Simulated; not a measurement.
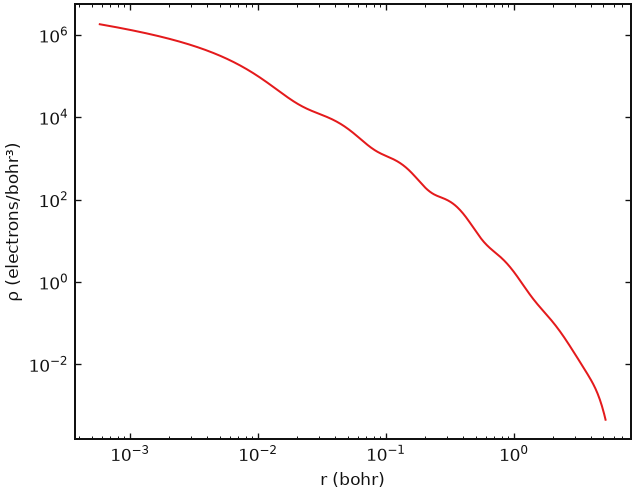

System: the neutral francium atom, configuration [Rn] 7s1. It sits in a hard spherical wall of radius 6 bohr. Method: scalar-relativistic Kohn-Sham, r2SCAN, spin-unpolarised, spherical densities, finite nucleus; computed with the in-house radial solver.

The plot shows the electron density ρ(r) on a logarithmic scale.

Describe it and give its main numbers.

Answer. The density falls from 1.8×10⁶ electrons/bohr³ at the inner end (r = 0.00058 bohr). The steps in the slope mark the shells; the radial density has its minima at 0.019, 0.081 and 0.23 bohr. The wall forces the density to zero at its radius.

Run time: the run behind this took 0.15 s on one thread (processor not recorded).
